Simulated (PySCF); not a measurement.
**C₄H₅GaS: core binding energies at several levels of theory**

Aim: compute the core binding energies of C₄H₅GaS (`[GaH2][c]1cccs1`) at several levels, and see how far they spread and what each costs.

Programs: PySCF 2.14.0, with density-fitted response routines of our own. Each step states its level of theory. These are calculated values for one molecule in the gas phase, unless marked as measured. Atoms are numbered from 0 throughout.

## 1. Starting geometry

11 atoms, charge 0, multiplicity 1; geometry from: GFN2-xTB. The atoms were then displaced at random by about 0.01 Å, so the start is not that level's minimum.

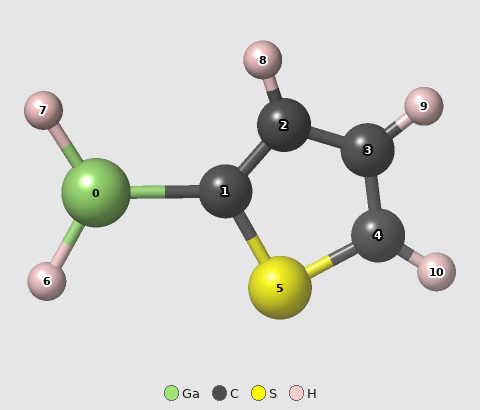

As it starts; gallium green, carbon dark grey, sulfur yellow, hydrogen pink, atoms numbered.

## 2. Geometry optimisation at PBE0-D3(BJ)/def2-SVP

Job settings and geometry (Å):

```
{"job": {"xc": "PBE0", "basis": "def2-SVP", "d3": "d3bj", "grid": 1, "shake": 0.01, "kind": "geom"}, "charge": 0, "multiplicity": 1}
Ga     2.510610     0.282180     0.010310
C      0.509440     0.151400    -0.030630
C     -0.338270    -0.893280     0.260300
C     -1.654190    -0.586300     0.109580
C     -1.894460     0.682170    -0.312230
S     -0.422210     1.549510    -0.512410
H      3.191040     1.654050    -0.397770
H      3.399530    -0.906330     0.428210
H      0.051810    -1.847660     0.610710
H     -2.484590    -1.291840     0.311270
H     -2.830610     1.180280    -0.493010
```

Run with:

```bash
$ OMP_NUM_THREADS=1 python probes_run.py task.json out
```

This one command runs all jobs of the session in turn.

The log of the run:

```text
step   0  E = -2477.39743038  max force = 0.064118
step   1  E = -2477.40365022  max force = 0.009186
step   2  E = -2477.40383493  max force = 0.004862
step   3  E = -2477.40377438  max force = 0.007818
step   4  E = -2477.40391959  max force = 0.000625
step   5  E = -2477.40392119  max force = 0.000230
optimisation converged
```

It took 45 s on 1 thread of Arm Neoverse V1, shared host; peak memory 0.55 GiB.

Step by step: (the energy doesn't fall at every step)

| step | energy from step 0 (eV) | largest force component (eV/Å) |
| --- | --- | --- |
| 0 | 0.0000 | 3.2971 |
| 1 | -0.1693 | 0.4724 |
| 2 | -0.1743 | 0.2500 |
| 3 | -0.1726 | 0.4020 |
| 4 | -0.1766 | 0.0321 |
| 5 | -0.1766 | 0.0118 |

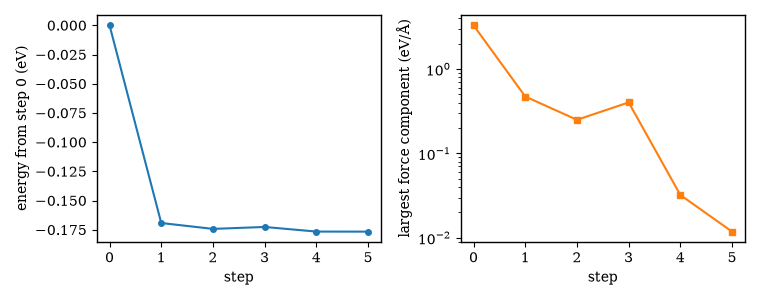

Energy and force, step by step.

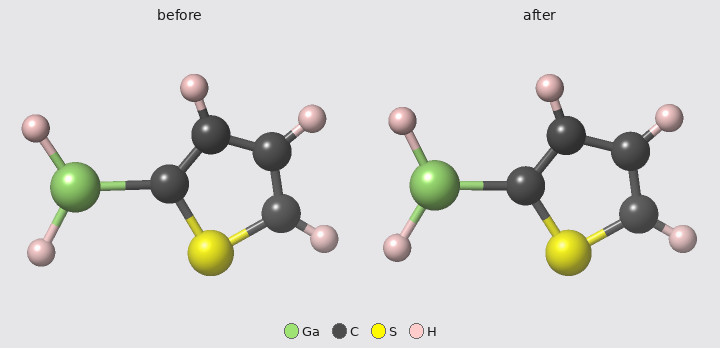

The geometry before (left) and after (right).

Distances of close pairs at the start and the end, largest changes first:

| bond | before (Å) | after (Å) | change (Å) |
| --- | --- | --- | --- |
| Ga0–C1 | 2.006 | 1.937 | -0.069 |
| C2–C3 | 1.360 | 1.418 | +0.058 |
| Ga0–H7 | 1.542 | 1.568 | +0.026 |
| C1–S5 | 1.748 | 1.729 | -0.018 |
| Ga0–H6 | 1.585 | 1.567 | -0.018 |
| C3–H9 | 1.108 | 1.091 | -0.017 |
| C3–C4 | 1.358 | 1.375 | +0.017 |
| C4–H10 | 1.076 | 1.090 | +0.014 |

The end geometry stands in the next job.

| at the end point | value |
| --- | --- |
| point group (found at 0.08 Å tolerance) | Cs |
| rotational constants (GHz, main isotopes) | 5.258, 1.108, 0.915 |
| dipole moment (D) | 1.13 |

## 3. Core holes by ΔSCF: SCAN, X2C

Job settings and geometry (Å):

```
{"job": {"kind": "xps"}, "charge": 0, "multiplicity": 1}
Ga     2.483303     0.263791     0.012493
C      0.547843     0.213294    -0.048052
C     -0.282008    -0.854058     0.260793
C     -1.662994    -0.570128     0.113618
C     -1.884675     0.719818    -0.308619
S     -0.416519     1.568439    -0.521914
H      3.237981     1.579436    -0.379932
H      3.219943    -1.044992     0.462244
H      0.103592    -1.822311     0.587605
H     -2.464363    -1.283857     0.310231
H     -2.841962     1.203552    -0.502571
```

Method: delta-SCF UKS SCAN, pcX-2 on the ionised atom, pcseg-1 elsewhere, spin-free X2C.

The log of the run:

```text
ground state, core basis on atom 1 (C), 157 functions
  cycle   1  E = -2494.18352267  |g| = 4.70e-01
  cycle   2  E = -2494.00314644  |g| = 8.86e-01
  cycle   3  E = -2494.23810340  |g| = 1.36e-01
  cycle   4  E = -2494.24304231  |g| = 6.73e-02
  cycle   5  E = -2494.24439580  |g| = 1.99e-02
  cycle   6  E = -2494.24448889  |g| = 8.11e-03
  cycle   7  E = -2494.24450797  |g| = 1.45e-03
  cycle   8  E = -2494.24450548  |g| = 5.32e-04
  cycle   9  E = -2494.24450776  |g| = 4.49e-04
  E(ground) = -2494.52361043 Eh
hole in C 1s of atom 1
  cycle   1  E = -2482.97168707  |g| = 1.53e+00
  cycle   2  E = -2481.20810464  |g| = 2.38e+00
  cycle   3  E = -2483.34995447  |g| = 6.44e-01
  cycle   4  E = -2483.40077702  |g| = 5.36e-01
  cycle   5  E = -2483.57292526  |g| = 1.45e-01
  cycle   6  E = -2483.58270051  |g| = 2.91e-02
  cycle   7  E = -2483.58314408  |g| = 1.50e-02
  cycle   8  E = -2483.58329209  |g| = 9.05e-03
  cycle   9  E = -2483.58336928  |g| = 5.95e-03
  cycle  10  E = -2483.58346393  |g| = 4.10e-03
  cycle  11  E = -2483.58351758  |g| = 2.95e-03
  cycle  12  E = -2483.58354964  |g| = 1.75e-03
  cycle  13  E = -2483.58355767  |g| = 7.20e-04
  cycle  14  E = -2483.58355564  |g| = 2.91e-04
  E(ion) = -2483.86288314 Eh   <S^2> = 0.8113   hole on atom = 1.000   binding energy = 290.093 eV
ground state, core basis on atom 2 (C), 157 functions
  cycle   1  E = -2494.24350625  |g| = 5.85e-02
  cycle   2  E = -2494.24330482  |g| = 3.33e-02
  cycle   3  E = -2494.24310877  |g| = 4.20e-02
  cycle   4  E = -2494.24356832  |g| = 1.09e-02
  cycle   5  E = -2494.24360281  |g| = 9.99e-04
  cycle   6  E = -2494.24360758  |g| = 5.21e-04
  cycle   7  E = -2494.24360624  |g| = 1.64e-04
  E(ground) = -2494.52266964 Eh
hole in C 1s of atom 2
  cycle   1  E = -2482.98172735  |g| = 1.52e+00
  cycle   2  E = -2481.65136988  |g| = 2.16e+00
  cycle   3  E = -2483.31460218  |g| = 6.49e-01
  cycle   4  E = -2483.37974277  |g| = 5.59e-01
  cycle   5  E = -2483.56220478  |g| = 1.55e-01
  cycle   6  E = -2483.57050918  |g| = 9.30e-02
  cycle   7  E = -2483.57572253  |g| = 1.58e-02
  cycle   8  E = -2483.57588210  |g| = 7.54e-03
  cycle   9  E = -2483.57594636  |g| = 4.07e-03
  cycle  10  E = -2483.57598652  |g| = 3.04e-03
  cycle  11  E = -2483.57600395  |g| = 2.10e-03
  cycle  12  E = -2483.57601477  |g| = 9.41e-04
  cycle  13  E = -2483.57601816  |g| = 4.55e-04
  E(ion) = -2483.85444198 Eh   <S^2> = 0.7903   hole on atom = 1.000   binding energy = 290.297 eV
ground state, core basis on atom 3 (C), 157 functions
  cycle   1  E = -2494.24394858  |g| = 6.03e-02
  cycle   2  E = -2494.24364170  |g| = 4.21e-02
  cycle   3  E = -2494.24373186  |g| = 3.65e-02
  cycle   4  E = -2494.24404935  |g| = 1.39e-02
  cycle   5  E = -2494.24410410  |g| = 8.21e-04
  cycle   6  E = -2494.24410158  |g| = 4.57e-04
  E(ground) = -2494.52315535 Eh
hole in C 1s of atom 3
  cycle   1  E = -2482.98496145  |g| = 1.52e+00
  cycle   2  E = -2481.26403139  |g| = 2.21e+00
  cycle   3  E = -2483.21820285  |g| = 7.23e-01
  cycle   4  E = -2483.36755108  |g| = 5.85e-01
  cycle   5  E = -2483.56312039  |g| = 1.40e-01
  cycle   6  E = -2483.56912276  |g| = 9.28e-02
  cycle   7  E = -2483.57406294  |g| = 2.24e-02
  cycle   8  E = -2483.57438898  |g| = 9.84e-03
  cycle   9  E = -2483.57448841  |g| = 4.69e-03
  cycle  10  E = -2483.57454740  |g| = 2.99e-03
  cycle  11  E = -2483.57457840  |g| = 1.82e-03
  cycle  12  E = -2483.57458571  |g| = 1.55e-03
  cycle  13  E = -2483.57459014  |g| = 4.93e-04
  E(ion) = -2483.85317025 Eh   <S^2> = 0.7892   hole on atom = 1.000   binding energy = 290.345 eV
ground state, core basis on atom 4 (C), 157 functions
  cycle   1  E = -2494.24393545  |g| = 6.05e-02
  cycle   2  E = -2494.24363991  |g| = 4.18e-02
  cycle   3  E = -2494.24366947  |g| = 3.92e-02
  cycle   4  E = -2494.24403863  |g| = 1.29e-02
  cycle   5  E = -2494.24408733  |g| = 1.60e-03
  cycle   6  E = -2494.24408836  |g| = 5.87e-04
  cycle   7  E = -2494.24408733  |g| = 1.68e-04
  E(ground) = -2494.52330141 Eh
hole in C 1s of atom 4
  cycle   1  E = -2482.95939727  |g| = 1.52e+00
  cycle   2  E = -2480.98231991  |g| = 2.42e+00
  cycle   3  E = -2483.28532191  |g| = 6.72e-01
  cycle   4  E = -2483.30463139  |g| = 6.34e-01
  cycle   5  E = -2483.55488532  |g| = 1.19e-01
  cycle   6  E = -2483.56171061  |g| = 4.32e-02
  cycle   7  E = -2483.56243924  |g| = 2.54e-02
  cycle   8  E = -2483.56279112  |g| = 1.12e-02
  cycle   9  E = -2483.56288727  |g| = 5.94e-03
  cycle  10  E = -2483.56294779  |g| = 4.06e-03
  cycle  11  E = -2483.56299574  |g| = 2.51e-03
  cycle  12  E = -2483.56302521  |g| = 1.54e-03
  cycle  13  E = -2483.56303396  |g| = 6.80e-04
  cycle  14  E = -2483.56303442  |g| = 2.56e-04
  E(ion) = -2483.84252008 Eh   <S^2> = 0.8033   hole on atom = 1.000   binding energy = 290.639 eV
ground state, core basis on atom 5 (S), 168 functions
  cycle   1  E = -2494.39288820  |g| = 4.05e-01
  cycle   2  E = -2494.39239477  |g| = 5.72e-02
  cycle   3  E = -2494.38993403  |g| = 1.08e-01
  cycle   4  E = -2494.39322714  |g| = 1.50e-02
  cycle   5  E = -2494.39325182  |g| = 1.03e-02
  cycle   6  E = -2494.39328507  |g| = 9.85e-04
  cycle   7  E = -2494.39328366  |g| = 5.01e-04
  cycle   8  E = -2494.39328224  |g| = 8.69e-05
  E(ground) = -2494.65802015 Eh
hole in S 1s of atom 5
  cycle   1  E = -2402.12148408  |g| = 5.08e+00
  cycle   2  E = -2399.89226369  |g| = 2.87e+00
  cycle   3  E = -2391.07920236  |g| = 3.29e+00
  cycle   4  E = -2403.28311392  |g| = 3.42e-01
  cycle   5  E = -2403.15836941  |g| = 5.56e-01
  cycle   6  E = -2403.33406167  |g| = 1.46e-01
  cycle   7  E = -2403.34459070  |g| = 5.23e-02
  cycle   8  E = -2403.34593031  |g| = 1.51e-02
  cycle   9  E = -2403.34606433  |g| = 4.17e-03
  cycle  10  E = -2403.34607147  |g| = 2.57e-03
  cycle  11  E = -2403.34607495  |g| = 4.28e-04
  E(ion) = -2403.60266599 Eh   <S^2> = 0.7517   hole on atom = 1.000   binding energy = 2477.742 eV
hole in S 2p of atom 5
  cycle   1  E = -2487.67610153  |g| = 1.53e+00
  cycle   2  E = -2485.25304327  |g| = 2.13e+00
  cycle   3  E = -2487.44173681  |g| = 9.30e-01
  cycle   4  E = -2488.08004308  |g| = 2.92e-01
  cycle   5  E = -2488.07883052  |g| = 2.90e-01
  cycle   6  E = -2488.11872724  |g| = 1.25e-01
  cycle   7  E = -2488.12739075  |g| = 2.54e-02
  cycle   8  E = -2488.12771186  |g| = 8.38e-03
  cycle   9  E = -2488.12774934  |g| = 3.85e-03
  cycle  10  E = -2488.12775722  |g| = 1.59e-03
  cycle  11  E = -2488.12775688  |g| = 5.63e-04
  cycle  12  E = -2488.12776005  |g| = 3.83e-04
  E(ion) = -2488.39813519 Eh   <S^2> = 0.7546   hole on atom = 1.001   binding energy = 170.340 eV
  2p3/2 = 169.805 eV   2p1/2 = 171.040 eV
```

It took 39 s on 1 thread of Arm Neoverse V1, shared host; peak memory 0.64 GiB.

The holes in one table. −ε is the ground-state orbital energy:

| hole | stands for | environment | ΔSCF (eV; 2p as the shell's mean) | −ε (eV) | ⟨S²⟩ |
| --- | --- | --- | --- | --- | --- |
| C1s on C1 | C1 | substituted aromatic carbon next to the ring sulfur | 290.09 | 274.4 | 0.811 |
| C1s on C2 | C2 | aromatic CH | 290.30 | 274.1 | 0.790 |
| C1s on C3 | C3 | aromatic CH | 290.35 | 274.0 | 0.789 |
| C1s on C4 | C4 | aromatic CH next to the ring sulfur | 290.64 | 274.7 | 0.803 |
| S1s on S5 | S5 | aromatic ring sulfur | 2477.74 | 2415.9 | 0.752 |
| S2p on S5 | S5 | aromatic ring sulfur | 170.22 | 158.9 | 0.755 |

With the spin-orbit splitting: S5 2p3/2 169.81, 2p1/2 171.04 eV. The table gives each 2p level as the mean over the whole 2p shell (two parts 2p3/2, one part 2p1/2), which differs a little from the single hole in the log.

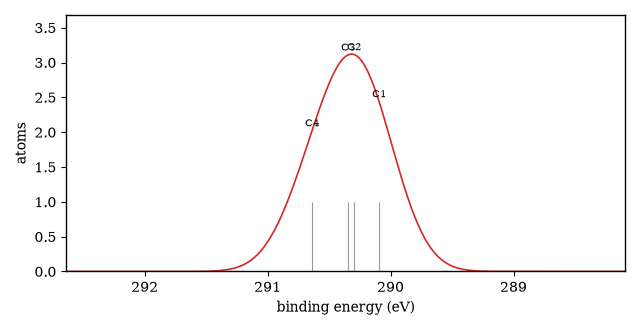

The C1s photoelectron lines, weighted by the number of atoms. Lines are broadened to a width of 0.60 eV (Gaussian).

## 4. Core-electron binding energies: B3LYP, X2C

The job, as its differences from that of step 3:

```diff
@@ -1,2 +1,2 @@
-{"job": {"kind": "xps"}, "charge": 0, "multiplicity": 1}
+{"job": {"kind": "xps", "xc": "B3LYP"}, "charge": 0, "multiplicity": 1}
 Ga     2.483303     0.263791     0.012493
```

Level: delta-SCF UKS B3LYP, pcX-2 on the ionised atom, pcseg-1 elsewhere, spin-free X2C.

The log of the run:

```text
ground state, core basis on atom 1 (C), 157 functions
  cycle   1  E = -2494.41306360  |g| = 3.82e-01
  cycle   2  E = -2494.35103152  |g| = 5.97e-01
  cycle   3  E = -2494.45140368  |g| = 9.25e-02
  cycle   4  E = -2494.45360778  |g| = 4.04e-02
  cycle   5  E = -2494.45405194  |g| = 1.40e-02
  cycle   6  E = -2494.45409933  |g| = 5.40e-03
  cycle   7  E = -2494.45410554  |g| = 1.46e-03
  cycle   8  E = -2494.45410763  |g| = 3.13e-04
  E(ground) = -2494.45754116 Eh
hole in C 1s of atom 1
  cycle   1  E = -2483.18957601  |g| = 1.53e+00
  cycle   2  E = -2481.74801099  |g| = 2.28e+00
  cycle   3  E = -2483.65995826  |g| = 4.96e-01
  cycle   4  E = -2483.70106527  |g| = 3.94e-01
  cycle   5  E = -2483.78915768  |g| = 8.95e-02
  cycle   6  E = -2483.79278037  |g| = 1.53e-02
  cycle   7  E = -2483.79287044  |g| = 9.51e-03
  cycle   8  E = -2483.79292052  |g| = 3.61e-03
  cycle   9  E = -2483.79293205  |g| = 1.30e-03
  cycle  10  E = -2483.79293475  |g| = 8.49e-04
  cycle  11  E = -2483.79293661  |g| = 3.47e-04
  E(ion) = -2483.79640733 Eh   <S^2> = 0.7692   hole on atom = 1.000   binding energy = 290.104 eV
ground state, core basis on atom 2 (C), 157 functions
  cycle   1  E = -2494.45335616  |g| = 4.84e-02
  cycle   2  E = -2494.45296015  |g| = 4.73e-02
  cycle   3  E = -2494.45336679  |g| = 2.44e-02
  cycle   4  E = -2494.45351487  |g| = 7.09e-03
  cycle   5  E = -2494.45352968  |g| = 1.01e-03
  cycle   6  E = -2494.45352984  |g| = 3.23e-04
  E(ground) = -2494.45691283 Eh
hole in C 1s of atom 2
  cycle   1  E = -2483.19720042  |g| = 1.53e+00
  cycle   2  E = -2482.15420329  |g| = 2.05e+00
  cycle   3  E = -2483.64611396  |g| = 4.83e-01
  cycle   4  E = -2483.68178888  |g| = 4.12e-01
  cycle   5  E = -2483.77840659  |g| = 9.30e-02
  cycle   6  E = -2483.78193081  |g| = 4.16e-02
  cycle   7  E = -2483.78290721  |g| = 8.56e-03
  cycle   8  E = -2483.78294703  |g| = 2.72e-03
  cycle   9  E = -2483.78295541  |g| = 1.05e-03
  cycle  10  E = -2483.78295610  |g| = 8.49e-04
  cycle  11  E = -2483.78295717  |g| = 2.96e-04
  E(ion) = -2483.78633415 Eh   <S^2> = 0.7654   hole on atom = 1.000   binding energy = 290.361 eV
ground state, core basis on atom 3 (C), 157 functions
  cycle   1  E = -2494.45383055  |g| = 4.38e-02
  cycle   2  E = -2494.45373164  |g| = 2.57e-02
  cycle   3  E = -2494.45376054  |g| = 2.24e-02
  cycle   4  E = -2494.45389043  |g| = 6.16e-03
  cycle   5  E = -2494.45390136  |g| = 4.08e-04
  E(ground) = -2494.45718811 Eh
hole in C 1s of atom 3
  cycle   1  E = -2483.20002786  |g| = 1.52e+00
  cycle   2  E = -2482.20089542  |g| = 2.02e+00
  cycle   3  E = -2483.63695846  |g| = 4.98e-01
  cycle   4  E = -2483.67944713  |g| = 4.15e-01
  cycle   5  E = -2483.77794791  |g| = 8.20e-02
  cycle   6  E = -2483.78052002  |g| = 3.84e-02
  cycle   7  E = -2483.78136960  |g| = 8.51e-03
  cycle   8  E = -2483.78140781  |g| = 2.72e-03
  cycle   9  E = -2483.78141440  |g| = 1.15e-03
  cycle  10  E = -2483.78141461  |g| = 9.34e-04
  cycle  11  E = -2483.78141638  |g| = 2.74e-04
  E(ion) = -2483.78471201 Eh   <S^2> = 0.7644   hole on atom = 1.000   binding energy = 290.413 eV
ground state, core basis on atom 4 (C), 157 functions
  cycle   1  E = -2494.45365322  |g| = 4.44e-02
  cycle   2  E = -2494.45343807  |g| = 3.44e-02
  cycle   3  E = -2494.45355254  |g| = 2.66e-02
  cycle   4  E = -2494.45373772  |g| = 5.70e-03
  cycle   5  E = -2494.45374723  |g| = 4.84e-04
  E(ground) = -2494.45714117 Eh
hole in C 1s of atom 4
  cycle   1  E = -2483.17543762  |g| = 1.53e+00
  cycle   2  E = -2481.87859635  |g| = 2.20e+00
  cycle   3  E = -2483.62105090  |g| = 5.22e-01
  cycle   4  E = -2483.65158265  |g| = 4.48e-01
  cycle   5  E = -2483.76802323  |g| = 7.80e-02
  cycle   6  E = -2483.77081086  |g| = 1.60e-02
  cycle   7  E = -2483.77090520  |g| = 1.01e-02
  cycle   8  E = -2483.77096132  |g| = 2.71e-03
  cycle   9  E = -2483.77096746  |g| = 1.72e-03
  cycle  10  E = -2483.77097086  |g| = 8.26e-04
  cycle  11  E = -2483.77097235  |g| = 3.07e-04
  E(ion) = -2483.77435911 Eh   <S^2> = 0.7683   hole on atom = 1.000   binding energy = 290.693 eV
ground state, core basis on atom 5 (S), 168 functions
  cycle   1  E = -2494.59071246  |g| = 2.25e-01
  cycle   2  E = -2494.59066302  |g| = 5.24e-02
  cycle   3  E = -2494.59025456  |g| = 5.57e-02
  cycle   4  E = -2494.59096764  |g| = 1.80e-02
  cycle   5  E = -2494.59105663  |g| = 3.15e-03
  cycle   6  E = -2494.59105861  |g| = 1.03e-03
  cycle   7  E = -2494.59105975  |g| = 9.36e-05
  E(ground) = -2494.59463045 Eh
hole in S 1s of atom 5
  cycle   1  E = -2402.40068285  |g| = 5.14e+00
  cycle   2  E = -2400.56343635  |g| = 2.79e+00
  cycle   3  E = -2393.50117798  |g| = 2.94e+00
  cycle   4  E = -2403.56455475  |g| = 2.73e-01
  cycle   5  E = -2403.52970235  |g| = 3.88e-01
  cycle   6  E = -2403.60949206  |g| = 8.74e-02
  cycle   7  E = -2403.61311972  |g| = 3.37e-02
  cycle   8  E = -2403.61363565  |g| = 9.47e-03
  cycle   9  E = -2403.61368143  |g| = 1.30e-03
  cycle  10  E = -2403.61368400  |g| = 8.26e-04
  cycle  11  E = -2403.61368309  |g| = 1.34e-04
  E(ion) = -2403.61726519 Eh   <S^2> = 0.7516   hole on atom = 1.000   binding energy = 2475.620 eV
hole in S 2p of atom 5
  cycle   1  E = -2487.90272801  |g| = 1.52e+00
  cycle   2  E = -2486.25743547  |g| = 1.98e+00
  cycle   3  E = -2488.02046278  |g| = 6.69e-01
  cycle   4  E = -2488.29654788  |g| = 2.84e-01
  cycle   5  E = -2488.32921508  |g| = 1.53e-01
  cycle   6  E = -2488.34065671  |g| = 3.64e-02
  cycle   7  E = -2488.34124712  |g| = 1.74e-02
  cycle   8  E = -2488.34140797  |g| = 3.32e-03
  cycle   9  E = -2488.34141152  |g| = 1.36e-03
  cycle  10  E = -2488.34141318  |g| = 3.46e-04
  E(ion) = -2488.34496885 Eh   <S^2> = 0.7528   hole on atom = 1.001   binding energy = 170.062 eV
  2p3/2 = 169.573 eV   2p1/2 = 170.796 eV
```

It took 60 s on 1 thread of Arm Neoverse V1, shared host; peak memory 0.75 GiB.

Binding energies by hole, beside the orbital energy of the ground state; the difference holds orbital relaxation and, for a density functional, its self-interaction error:

| hole | stands for | environment | ΔSCF (eV; 2p as the shell's mean) | −ε (eV) | ⟨S²⟩ |
| --- | --- | --- | --- | --- | --- |
| C1s on C1 | C1 | substituted aromatic carbon next to the ring sulfur | 290.10 | 277.6 | 0.769 |
| C1s on C2 | C2 | aromatic CH | 290.36 | 277.4 | 0.765 |
| C1s on C3 | C3 | aromatic CH | 290.41 | 277.3 | 0.764 |
| C1s on C4 | C4 | aromatic CH next to the ring sulfur | 290.69 | 278.0 | 0.768 |
| S1s on S5 | S5 | aromatic ring sulfur | 2475.62 | 2426.0 | 0.752 |
| S2p on S5 | S5 | aromatic ring sulfur | 169.98 | 161.2 | 0.753 |

With the spin-orbit splitting: S5 2p3/2 169.57, 2p1/2 170.80 eV. The table gives each 2p level as the mean over the whole 2p shell (two parts 2p3/2, one part 2p1/2), which differs a little from the single hole in the log.

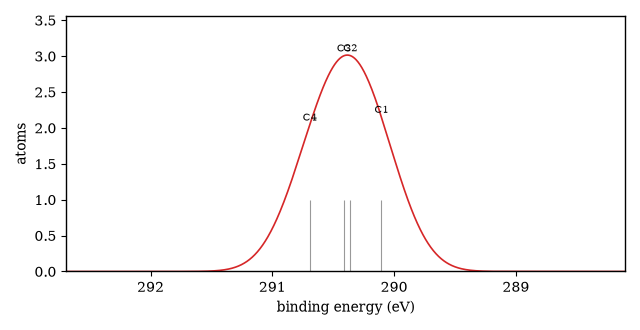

The C1s photoelectron lines, weighted by the number of atoms. Lines are broadened to a width of 0.60 eV (Gaussian).

(Continued in part 2 of 4.)
